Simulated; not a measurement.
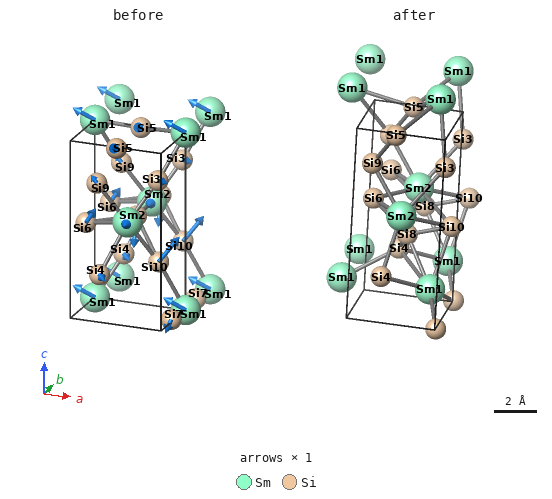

The structure of solid SmSi₄ (a generated structure, set up in P1) (coarse preliminary run) before (left) and after (right) a relaxation, at one scale. The blue arrows give the displacements (the part carried along by the change of the cell is left out), at their true length.

Style: ball-and-stick. Shown: the cell of the calculation, repeated 1 × 2 × 1 with one cell outlined, slightly off an axis.

All numbers below come from DFT PBE, scalar-relativistic, plane waves, PAW; 4f electrons in the core of a trivalent norm-conserving potential. (plane-wave cutoff 690 eV; k-point mesh 4 × 4 × 4; occupations gaussian; smearing width 0.2 eV; no spin polarisation; cell and atoms relaxed; force threshold 0.025 eV/Å; at most 60 steps)

### Summarise the run.

Si10 moves most relative to the cell: 1.65 Å roughly along [2 2 1]. By element the largest moves are Si 1.65 Å, Sm 1.28 Å. The volume changes by −4.3 %, with a 5.218 → 5.197 Å (−0.4 %), b 5.398 → 5.134 Å (−4.9 %), c 8.737 → 9.276 Å (+6.2 %), α 89.9° → 81.3°, β 90.9° → 89.6°, γ 110.1° → 114.9°. Among the contacts that change: Sm1–Si8 5.166 → 3.004 Å, Sm1–Si4 4.995 → 3.015 Å, Sm2–Si10 4.860 → 2.997 Å, Sm2–Si6 4.992 → 3.156 Å. New bonds form, among them: Sm1–Si4 (5.00 → 3.02 Å), Sm1–Si5 (4.94 → 3.52 Å), Sm1–Si8 (5.17 → 3.00 Å), Sm2–Si10 (4.86 → 3.00 Å). Among the angles between lasting bonds that change: Sm1–Si10–Sm2 170.1° → 83.8°, Sm2–Si8–Si6 130.3° → 68.8°, Sm2–Si8–Sm2 170.1° → 115.2°. The space group stays P1 (No. 1). The energy falls by 803 meV per atom in 16 accepted moves (19 points after the start). The largest force component goes from 4.4 to 0.0091 eV/Å. The pressure goes from 5.50 to 0.02 GPa. The line search rejected the trial steps at points 12, 17 of the run. The SCF was repeated once at an unchanged geometry on a basis and grid sized afresh for the cell, which shifted the energy by 0.2 meV per atom at most. The run took 8.1 min on 1 thread of AMD EPYC 9R45 96-Core Processor (Zen 5), on a shared host, peak memory 0.84 GiB.
